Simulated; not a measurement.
# MgO (001) on V(100): work function and capacitance

Wanted: Δφ, ε and EOT of MgO (001) on V(100).

Calculated with an electronic-structure code; plane-wave DFT, PBEsol-D3(BJ), built-in PAW.

## (1) The structure

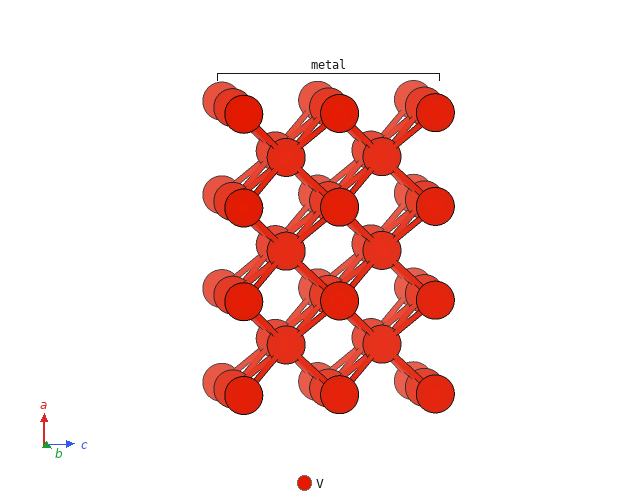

The cell as given, from the side, with the c axis across the page (vanadium red). 3×2×1 cells are drawn. Some periodic images of atoms are drawn too.

The cell holds 5 atoms: 5 V. Its edges and angles: a = 2.977 Å, b = 2.977 Å, c = 24.110 Å, α = 90.0°, β = 90.0°, γ = 90.0°. Vacuum lies along c.

## (2) The bare metal

The metal alone, strained to the film's lattice, gives the work function from which the change is counted. The dipole correction removes the false field that a one-sided slab makes across the periodic vacuum, so each face gets a flat vacuum level of its own.

The input, input.yaml:

```yaml
crystal:
  lattice:
    - [2.97691955, 0.0, 0.0]
    - [0.0, 2.97691955, 0.0]
    - [0.0, 0.0, 24.1098256085]
  atoms:
    - { symbol: V, position: [0.0, 0.0, 0.3732917917] }
    - { symbol: V, position: [0.5, 0.5, 0.4366458959] }
    - { symbol: V, position: [0.0, 0.0, 0.5] }
    - { symbol: V, position: [0.5, 0.5, 0.5633541041] }
    - { symbol: V, position: [0.0, 0.0, 0.6267082083] }
kpoints:
  mp_grid: { grid: [12, 12, 1] }
hamiltonian:
  xc: pbesol
  dispersion: d3bj
scf:
  occupations: { method: fermi_dirac, width: 0.1 }
  convergence: { dr2_threshold: 1.0e-09 }
efield:
  axis: 3
  dipole_correction: true
  ramp_position: 0.97
  ramp_width: 0.06
relax:
  f_tol: 0.01
  max_steps: 90
  constraints: [{ sites: [0, 1] }]
output:
  write_potential: true
  write_density: true
  volumetric_format: npy
```

Started as:

```
> dft run input.yaml --threads 4 --pin off --max-ram 8192MiB --backend cpu --events-out ev --progress --plain --runs-dir out
```

Numbers of over 12 decimals in the logs are rounded to 6 here.

The log of the run:

```text
Engine: dft, x86_64-unknown-linux-gnu
Pseudopotentials: kind: paw
Pseudopotential: V, paw, valence charge 13, recommended cutoff 420 eV (normal), V.paw
Functional definition: PBEsol
  exchange = pbesol_x
  correlation = pbesol_c
Crystal: 5 atoms, lattice volume = 213.662 Å³
Basis set: ecut = 420 eV, 4037 PW (Γ), exchange–correlation on 40×40×324 points (8 copies of the dense FFT grid, shifted against one another)
Bands: 39, of which v1, the nominal top of the filled ones, is band 33 counted from 1 (32 counted from 0)
Symmetry: 8 space group operations
k-points: 28 of 144
Non-local potential: V, projectors of the file, l = 0: 3, l = 1: 2, l = 2: 3, l = 3: 1
PAW form: soft (Blöchl's): semilocal exchange-correlation on the pseudo side does not see the compensation charge
PAW frozen core: V, regenerated for the run's functional, and the local potential with it (the file was generated under x = pbe(κ = 0.804, μ = 0.219515), c = pbe(β = 0.066725))
PAW one-centre angular grid: V, 590 points (default); XC on 64 Gauss nodes
Initial density: superposition of atomic densities (neutral atoms: chi_scale 0, normalization atom), corrected by the library's trained network
Initial wavefunctions: pseudopotential atomic-orbital guess
Functional: x = pbesol(κ = 0.804, μ = 0.123457), c = pbesol(β = 0.046)
SCF iter   1: F=—  HF=-14425.273578 eV  |F-HF|=—  |Δ(HF+E_count)|=         —  Δρ=8.42e-3  dr2=1.44e-1  ethr=1.77e-3  p=0.000 e·Å  D=3.96e-13 V/Å  ΔV_dip=-0.00 eV  dr2_dipole=1.10e-7  V_vac-E_F(+/−)=3.97/3.97 eV  ⟨swp⟩=8.0  Hψ=4751  notcnv=0
efield: sawtooth ramp at fractional position 0.9700 (set: `efield.ramp_position`, or a place that a band, a saddle search or an elastic batch's reference lends), width 0.0600; the density the first Hamiltonian is built on has a dipole p = 0.000 e·Å; the dipole correction subtracts the counter field D = 3.96e-13 V/Å, which shifts the + side's vacuum level by -0.00 eV against the − side's; the planar-averaged density in the ramp window peaks in size at 2.8e-5 e/Å³
preconditioner: auto → LDOS  [metal: Δε(μ)=0.023 eV  Ē_g=2.477 eV  σ=0.100 eV  W_gap=0.06  n_scr=36 (ndim 8)  ℏωp=12.7 eV  f_vac=0.598  D(μ)=7.82/eV (n_scr^D=62)  β→1.0]
SCF iter   2: F=—  HF=-14425.275115 eV  |F-HF|=—  |Δ(HF+E_count)|=   1.54e-3  Δρ=7.33e-3  dr2=9.45e-2  ethr=2.22e-4  p=-0.000 e·Å  D=-2.87e-5 V/Å  ΔV_dip=0.00 eV  dr2_dipole=1.77e-7  V_vac-E_F(+/−)=3.91/3.91 eV  ⟨swp⟩=2.6  Hψ=2526  notcnv=0
SCF iter   3: F=—  HF=-14425.250646 eV  |F-HF|=—  |Δ(HF+E_count)|=   2.45e-2  Δρ=1.82e-3  dr2=1.10e-2  ethr=1.45e-4  p=-0.000 e·Å  D=-1.40e-5 V/Å  ΔV_dip=0.00 eV  dr2_dipole=2.38e-8  V_vac-E_F(+/−)=3.92/3.92 eV  ⟨swp⟩=2.6  Hψ=2170  notcnv=0
SCF iter   4: F=—  HF=-14425.249945 eV  |F-HF|=—  |Δ(HF+E_count)|=   7.01e-4  Δρ=3.84e-4  dr2=8.88e-4  ethr=1.69e-5  p=-0.000 e·Å  D=-6.68e-6 V/Å  ΔV_dip=0.00 eV  dr2_dipole=3.67e-10  V_vac-E_F(+/−)=3.94/3.94 eV  ⟨swp⟩=2.3  Hψ=1465  notcnv=0
SCF iter   5: F=—  HF=-14425.250074 eV  |F-HF|=—  |Δ(HF+E_count)|=   1.29e-4  Δρ=2.87e-4  dr2=2.35e-4  ethr=1.37e-6  p=-0.000 e·Å  D=-1.67e-6 V/Å  ΔV_dip=0.00 eV  dr2_dipole=5.18e-10  V_vac-E_F(+/−)=3.97/3.97 eV  ⟨swp⟩=2.1  Hψ=1490  notcnv=0
SCF iter   6: F=—  HF=-14425.250079 eV  |F-HF|=—  |Δ(HF+E_count)|=   5.88e-6  Δρ=1.96e-4  dr2=1.40e-4  ethr=3.61e-7  p=-0.000 e·Å  D=-1.21e-6 V/Å  ΔV_dip=0.00 eV  dr2_dipole=3.28e-11  V_vac-E_F(+/−)=3.98/3.98 eV  ⟨swp⟩=2.3  Hψ=1476  notcnv=0
SCF iter   7: F=—  HF=-14425.250071 eV  |F-HF|=—  |Δ(HF+E_count)|=   8.60e-6  Δρ=6.24e-5  dr2=1.07e-5  ethr=2.15e-7  p=-0.000 e·Å  D=-6.50e-7 V/Å  ΔV_dip=0.00 eV  dr2_dipole=1.71e-10  V_vac-E_F(+/−)=3.99/3.99 eV  ⟨swp⟩=2.0  Hψ=1374  notcnv=0
SCF iter   8: F=—  HF=-14425.250341 eV  |F-HF|=—  |Δ(HF+E_count)|=   2.70e-4  Δρ=2.46e-5  dr2=1.94e-6  ethr=1.64e-8  p=-0.000 e·Å  D=-2.51e-7 V/Å  ΔV_dip=0.00 eV  dr2_dipole=4.64e-11  V_vac-E_F(+/−)=3.99/3.99 eV  ⟨swp⟩=2.4  Hψ=1760  notcnv=0
SCF iter   9: F=—  HF=-14425.250336 eV  |F-HF|=—  |Δ(HF+E_count)|=   4.86e-6  Δρ=4.72e-6  dr2=6.68e-8  ethr=2.98e-9  p=-0.000 e·Å  D=-4.96e-8 V/Å  ΔV_dip=0.00 eV  dr2_dipole=1.81e-12  V_vac-E_F(+/−)=4.00/4.00 eV  ⟨swp⟩=2.1  Hψ=1482  notcnv=0
SCF iter  10: F=—  HF=-14425.250336 eV  |F-HF|=—  |Δ(HF+E_count)|=   4.26e-8  Δρ=1.78e-6  dr2=7.98e-9  ethr=1.03e-10  p=-0.000 e·Å  D=-3.43e-8 V/Å  ΔV_dip=0.00 eV  dr2_dipole=5.06e-15  V_vac-E_F(+/−)=4.00/4.00 eV  ⟨swp⟩=3.2  Hψ=2304  notcnv=0
SCF iter  11: F=—  HF=-14425.250336 eV  |F-HF|=—  |Δ(HF+E_count)|=   1.16e-8  Δρ=6.19e-7  dr2=1.03e-9  ethr=1.23e-11  p=-0.000 e·Å  D=-1.48e-8 V/Å  ΔV_dip=0.00 eV  dr2_dipole=2.06e-15  V_vac-E_F(+/−)=4.00/4.00 eV  ⟨swp⟩=3.0  Hψ=2132  notcnv=0
SCF iter  12: F=-14425.250336 eV  HF=-14425.250336 eV  |F-HF|=5.09e-11  |Δ(HF+E_count)|=   1.01e-9  Δρ=2.18e-7  dr2=1.41e-10  ethr=1.54e-12  p=-0.000 e·Å  D=-5.40e-9 V/Å  ΔV_dip=0.00 eV  dr2_dipole=4.38e-14  V_vac-E_F(+/−)=4.00/4.00 eV  ⟨swp⟩=8.9  Hψ=6314  notcnv=0
SCF 1 converged in 12 iterations: F = -14425.250336 eV  dr2 = 1.41e-10
  greatest PAW one-centre occupation: 1.000 electrons in one spin orbital (limit 2), on the V atom at site 1 (counted from 0), in its partial waves of l = 0
relax step   1: F+E_penalty+E_count = -14425.25033624 eV  Δ(F+E_penalty+E_count) = +0.000e0 eV  max|allowed force component| = 1.512e0 eV/Å  Δτ_max = 0.0000 Å  (12 SCF iters, accepted)
Initial density: handed on by an earlier stage of this run
Initial wavefunctions: those handed on with the density
SCF iter   1: F=—  HF=-14425.660855 eV  |F-HF|=—  |Δ(HF+E_count)|=         —  Δρ=2.58e-2  dr2=4.60e0  ethr=3.10e-3  p=-0.000 e·Å  D=-3.60e-7 V/Å  ΔV_dip=0.00 eV  dr2_dipole=9.90e-2  V_vac-E_F(+/−)=4.06/4.06 eV  ⟨swp⟩=4.4  Hψ=2823  notcnv=0
efield: sawtooth ramp at fractional position 0.9700 (set: `efield.ramp_position`, or a place that a band, a saddle search or an elastic batch's reference lends), width 0.0600; the density the first Hamiltonian is built on has a dipole p = -0.000 e·Å; the dipole correction subtracts the counter field D = -3.60e-7 V/Å, which shifts the + side's vacuum level by +0.00 eV against the − side's; the planar-averaged density in the ramp window peaks in size at 3.9e-6 e/Å³
preconditioner: auto → LDOS  [metal: Δε(μ)=0.031 eV  Ē_g=2.613 eV  σ=0.100 eV  W_gap=0.08  n_scr=36 (ndim 8)  ℏωp=12.7 eV  f_vac=0.601  D(μ)=6.46/eV (n_scr^D=44)  β→1.0]
SCF iter   2: F=—  HF=-14425.634460 eV  |F-HF|=—  |Δ(HF+E_count)|=   2.64e-2  Δρ=2.65e-2  dr2=5.10e0  ethr=3.10e-3  p=0.034 e·Å  D=2.85e-2 V/Å  ΔV_dip=-0.69 eV  dr2_dipole=8.15e-1  V_vac-E_F(+/−)=3.34/4.03 eV  ⟨swp⟩=2.9  Hψ=1831  notcnv=0
[...]
SCF iter  11: F=—  HF=-14425.548388 eV  |F-HF|=—  |Δ(HF+E_count)|=   4.72e-8  Δρ=2.16e-6  dr2=1.18e-8  ethr=2.37e-10  p=0.008 e·Å  D=6.71e-3 V/Å  ΔV_dip=-0.16 eV  dr2_dipole=5.43e-10  V_vac-E_F(+/−)=3.82/3.98 eV  ⟨swp⟩=3.0  Hψ=1838  notcnv=0
SCF iter  12: F=-14425.548388 eV  HF=-14425.548388 eV  |F-HF|=2.93e-9  |Δ(HF+E_count)|=   1.91e-8  Δρ=5.71e-7  dr2=7.50e-10  ethr=1.54e-12  p=0.008 e·Å  D=6.70e-3 V/Å  ΔV_dip=-0.16 eV  dr2_dipole=5.93e-11  V_vac-E_F(+/−)=3.82/3.98 eV  ⟨swp⟩=7.5  Hψ=7533  notcnv=0
SCF 3 converged in 12 iterations: F = -14425.548388 eV  dr2 = 7.50e-10
relax step   3: F+E_penalty+E_count = -14425.54838832 eV  Δ(F+E_penalty+E_count) = -8.381e-2 eV  max|allowed force component| = 1.332e-1 eV/Å  Δτ_max = 0.1972 Å  (12 SCF iters, accepted)
[...]
relax step   4: F+E_penalty+E_count = -14425.55033564 eV  Δ(F+E_penalty+E_count) = -1.947e-3 eV  max|allowed force component| = 6.237e-2 eV/Å  Δτ_max = 0.0322 Å  (11 SCF iters, accepted)
SCF iter   1: F=—  HF=-14425.551443 eV  |F-HF|=—  |Δ(HF+E_count)|=         —  Δρ=2.03e-3  dr2=6.05e-2  ethr=6.18e-4  p=0.008 e·Å  D=6.35e-3 V/Å  ΔV_dip=-0.15 eV  dr2_dipole=1.09e-2  V_vac-E_F(+/−)=3.82/3.98 eV  ⟨swp⟩=1.9  Hψ=1595  notcnv=0
efield: sawtooth ramp at fractional position 0.9700 (set: `efield.ramp_position`, or a place that a band, a saddle search or an elastic batch's reference lends), width 0.0600; the density the first Hamiltonian is built on has a dipole p = 0.008 e·Å; the dipole correction subtracts the counter field D = 6.35e-3 V/Å, which shifts the + side's vacuum level by -0.15 eV against the − side's; the planar-averaged density in the ramp window peaks in size at 1.3e-6 e/Å³
preconditioner: auto → LDOS  [metal: Δε(μ)=0.007 eV  Ē_g=2.602 eV  σ=0.100 eV  W_gap=0.02  n_scr=36 (ndim 8)  ℏωp=12.7 eV  f_vac=0.607  D(μ)=6.46/eV (n_scr^D=44)  β→1.0]
SCF iter   2: F=—  HF=-14425.550750 eV  |F-HF|=—  |Δ(HF+E_count)|=   6.93e-4  Δρ=1.38e-3  dr2=1.60e-2  ethr=9.31e-5  p=0.007 e·Å  D=5.79e-3 V/Å  ΔV_dip=-0.14 eV  dr2_dipole=1.70e-4  V_vac-E_F(+/−)=3.84/3.98 eV  ⟨swp⟩=1.0  Hψ=1316  notcnv=0
SCF iter   3: F=—  HF=-14425.550385 eV  |F-HF|=—  |Δ(HF+E_count)|=   3.65e-4  Δρ=2.76e-4  dr2=4.65e-4  ethr=2.46e-5  p=0.007 e·Å  D=6.17e-3 V/Å  ΔV_dip=-0.15 eV  dr2_dipole=8.31e-5  V_vac-E_F(+/−)=3.83/3.98 eV  ⟨swp⟩=1.8  Hψ=1158  notcnv=0
SCF iter   4: F=—  HF=-14425.550338 eV  |F-HF|=—  |Δ(HF+E_count)|=   4.68e-5  Δρ=1.04e-4  dr2=3.30e-5  ethr=7.15e-7  p=0.007 e·Å  D=6.24e-3 V/Å  ΔV_dip=-0.15 eV  dr2_dipole=1.55e-7  V_vac-E_F(+/−)=3.83/3.98 eV  ⟨swp⟩=2.2  Hψ=1492  notcnv=0
SCF iter   5: F=—  HF=-14425.550578 eV  |F-HF|=—  |Δ(HF+E_count)|=   2.40e-4  Δρ=1.89e-5  dr2=1.50e-6  ethr=5.08e-8  p=0.007 e·Å  D=6.31e-3 V/Å  ΔV_dip=-0.15 eV  dr2_dipole=1.60e-7  V_vac-E_F(+/−)=3.82/3.98 eV  ⟨swp⟩=2.6  Hψ=1516  notcnv=0
SCF iter   6: F=—  HF=-14425.550596 eV  |F-HF|=—  |Δ(HF+E_count)|=   1.82e-5  Δρ=9.81e-6  dr2=4.15e-7  ethr=2.31e-9  p=0.008 e·Å  D=6.36e-3 V/Å  ΔV_dip=-0.15 eV  dr2_dipole=7.54e-9  V_vac-E_F(+/−)=3.82/3.98 eV  ⟨swp⟩=3.0  Hψ=1714  notcnv=0
SCF iter   7: F=—  HF=-14425.550597 eV  |F-HF|=—  |Δ(HF+E_count)|=   3.03e-7  Δρ=3.13e-6  dr2=6.76e-8  ethr=6.38e-10  p=0.008 e·Å  D=6.42e-3 V/Å  ΔV_dip=-0.15 eV  dr2_dipole=2.70e-8  V_vac-E_F(+/−)=3.82/3.98 eV  ⟨swp⟩=2.4  Hψ=1578  notcnv=0
SCF iter   8: F=—  HF=-14425.550597 eV  |F-HF|=—  |Δ(HF+E_count)|=   2.22e-8  Δρ=9.73e-7  dr2=5.28e-9  ethr=1.04e-10  p=0.008 e·Å  D=6.45e-3 V/Å  ΔV_dip=-0.16 eV  dr2_dipole=2.08e-9  V_vac-E_F(+/−)=3.82/3.98 eV  ⟨swp⟩=2.9  Hψ=2054  notcnv=0
SCF iter   9: F=—  HF=-14425.550597 eV  |F-HF|=—  |Δ(HF+E_count)|=   2.16e-8  Δρ=6.54e-7  dr2=1.33e-9  ethr=1.54e-12  p=0.008 e·Å  D=6.46e-3 V/Å  ΔV_dip=-0.16 eV  dr2_dipole=3.89e-11  V_vac-E_F(+/−)=3.82/3.98 eV  ⟨swp⟩=9.4  Hψ=7052  notcnv=0
SCF iter  10: F=-14425.550597 eV  HF=-14425.550597 eV  |F-HF|=1.10e-9  |Δ(HF+E_count)|=   5.45e-9  Δρ=1.56e-7  dr2=1.10e-10  ethr=1.54e-12  p=0.008 e·Å  D=6.47e-3 V/Å  ΔV_dip=-0.16 eV  dr2_dipole=2.24e-12  V_vac-E_F(+/−)=3.82/3.98 eV  ⟨swp⟩=8.3  Hψ=5930  notcnv=0
SCF 5 converged in 10 iterations: F = -14425.550597 eV  dr2 = 1.10e-10
relax step   5: F+E_penalty+E_count = -14425.55059663 eV  Δ(F+E_penalty+E_count) = -2.610e-4 eV  max|allowed force component| = 2.138e-3 eV/Å  Δτ_max = 0.0086 Å  (10 SCF iters, accepted)
NSCF: frozen V_eff on 28 k-points
the band table was solved once a step of the walk had ended and its energy, with any forces and stress, was formed, with the checks that follow a solve (4858 applications of the Hamiltonian). They found nothing against the state; the energy, forces and stress were not computed again (output.eigenvalues in the input reference)
WARN: The output density's exchange-correlation potential varies sharply where the density is thin. Do not read a vacuum level from v_tot or v_xc, or from such a field of the output density. On a cell that repeats whose density bears no net charge and no dipole along the vacuum's axis use v_es (v_loc + v_h of the components); under efield.dipole_correction with no amplitude use v_es + v_field, which holds any externa [...]
SCF converged after 10 iterations
Free energy (F): -14425.550597 eV
Harris-Foulkes:  -14425.550597 eV  (|F-HF|=1.10e-9)
Internal energy: -14425.331022 eV  (E = F + TS)
E sigma→0 (E₀):  -14425.440809 eV
Entropy (-TS):   -0.219574 eV (-43.915 meV/atom)
Fermi energy:    2.692987 eV
Dipole field:    D = 0.006463 V/Å  (p = 0.007632 e·Å, saw-weighted, corrected)
Work function:   Φ+ = 3.8209 eV   Φ− = 3.9767 eV
Levels:          The Fermi level and band energies are counted from a zero that moves with the ramp; work functions are not
--- Per-component energies (eV) ---
  E_band       = -1627.870054
  E_kinetic    = 1677.799480
  E_local      = -90663.221059  (includes V_loc(G=0)·N_el)
  E_nonlocal   = -215.259427
  E_hartree    = 44690.804231
  E_xc         = -643.650485
  E_vxc        = -819.306906  (∫ρ·V_xc dr)
  E_paw        = -5433.792260  (= ΣΔE_a)
  E_vpaw       = -989.548638  (= ΣTr[D̂ρ^β])
  E_aug_tail   = 0.001292  (compensation charges beyond the density's cutoff)
  E_efield     = 0.000025  (sawtooth field / dipole correction)
  E_vefield    = 0.055579  (∫n·V_field dr)
  E_ewald      = 36163.408943
  E_disp       = -2.170157  (pairwise vdW)
  E_core_change = 0.748396  (= ΣΔE_core)
  E_smearing   = -0.219574  (= −TS)
  E_closure    = -0.000000  (closes the sum)
  Σ components = -14425.550597   (vs F -14425.550597, Δ=0.00e0)
--- Forces (eV/Å), atoms counted from 1 ---
  atom   1  V      0.00000000     0.00000000     1.50397334
  atom   2  V     -0.00000000     0.00000000    -1.50599763
  atom   3  V      0.00000000     0.00000000    -0.00167034
  atom   4  V      0.00000000     0.00000000     0.00213782
  atom   5  V      0.00000000     0.00000000     0.00156441
  max |Σ_I F_I| component: 7.59e-6 eV/Å
--- Band table (eV; the first three rows and the last of 28) ---
  k-point 0: bands = [... 29 lower, 2.7886, 2.8425, 2.9396, 2.9396, 3.1138, 3.1138, 3.3608, 3.3608, ... 2 higher]
  k-point 1: bands = [... 29 lower, 2.6152, 2.7280, 2.8245, 2.9670, 3.0417, 3.1187, 3.2264, 3.3979, ... 2 higher]
  k-point 2: bands = [... 29 lower, 2.3498, 2.4309, 2.6245, 2.9407, 3.0020, 3.0829, 3.3542, 3.6763, ... 2 higher]
  k-point 27: bands = [... 29 lower, 1.6925, 1.6925, 2.4972, 2.4972, 4.3194, 4.3532, 4.5157, 4.5157, ... 2 higher]
--- Relaxed structure (5 steps of the walk, 5 accepted, 0 SCFs on fresh bases) ---
  F+E_penalty+E_count = -14425.55059663 eV   max|allowed force component| = 2.138e-3 eV/Å
  atoms:
    - { symbol: V, position: [0.0, 0.0, 0.3732917917] }
    - { symbol: V, position: [0.5, 0.5, 0.4366458959] }
    - { symbol: V, position: [0, 0.0, 0.495635] }
    - { symbol: V, position: [0.5, 0.5, 0.557528] }
    - { symbol: V, position: [0, 0.0, 0.609488] }
```

Elapsed: 31 s, on 4 threads of Intel Xeon Platinum 8259CL at 2.50GHz (Skylake/Cascade Lake), shared host; peak memory 0.59 GiB.

This run has no spin polarisation, although V can carry a moment.

Step by step:

```csv
step,energy less that of the first step (eV),largest force component (eV/Å)
1,0.0000,1.5120
2,-0.2142,0.8315
3,-0.2981,0.1332
4,-0.3000,0.0624
5,-0.3003,0.0021
```

Forces are held to the 8 operations that the run works with; a distortion that breaks them can't arise in this run.

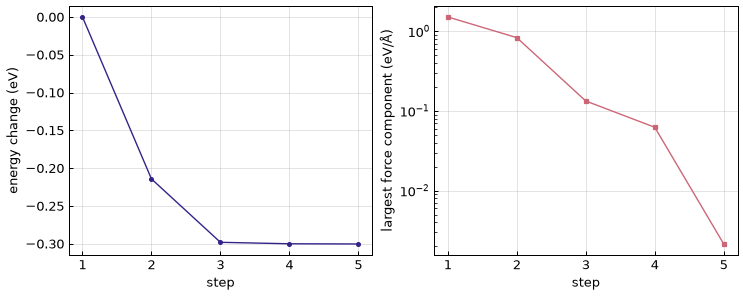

Energy and largest force along the relaxation.

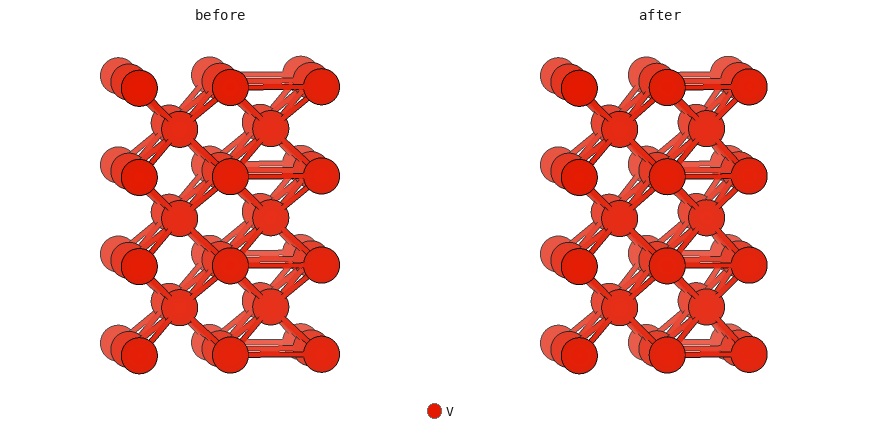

The structure before and after the relaxation, drawn at the same scale.

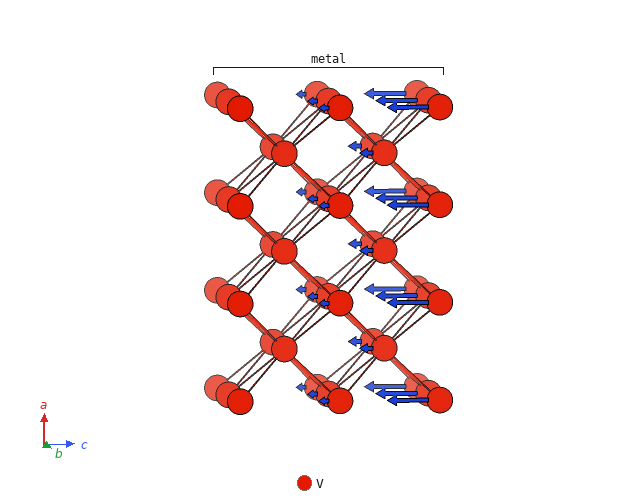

Displacements in the relaxation, exaggerated; the longest in the cell stands for 0.42 Å. 3×2×1 cells are drawn. Some periodic images of atoms are drawn too.

The atoms that moved most (Å):

```
atom     dx     dy      dz  length
  V5  0.000  0.000  -0.415   0.415
  V4  0.000  0.000  -0.140   0.140
  V3  0.000  0.000  -0.105   0.105
```

Final coordinates:

```xyz
5
Lattice="2.9769 0.0000 0.0000 0.0000 2.9769 0.0000 0.0000 0.0000 24.1098" Properties=species:S:1:pos:R:3
V     0.0000    0.0000    9.0000
V     1.4885    1.4885   10.5275
V     0.0000    0.0000   11.9497
V     1.4885    1.4885   13.4419
V     0.0000    0.0000   14.6947
```

Numbers from this step:

```yaml
energy_at_zero_smearing: -14425.4408 eV
work_function_upper_face: 3.821 eV
work_function_lower_face: 3.977 eV
dipole_along_the_normal: 0.007632 e·Å
step_between_the_vacuum_levels: -0.1558 eV
```

(Part 1 of 5 ends here.)

[Logs are printed without paths, hosts, clocks, repeated set-up lines and the standing remarks that a program may print on its own settings, such as how far it seeks lower states.]

[Hosts, paths, dates, database ids (printed as entryN), source tags and the programs' standing remarks are cut or masked in the printed files.]

[Maps of the electrostatic potential energy from the program leave out the sawtooth potential of an applied field or a dipole correction, so their vacuum need not be flat; planar profiles and work functions include it.]
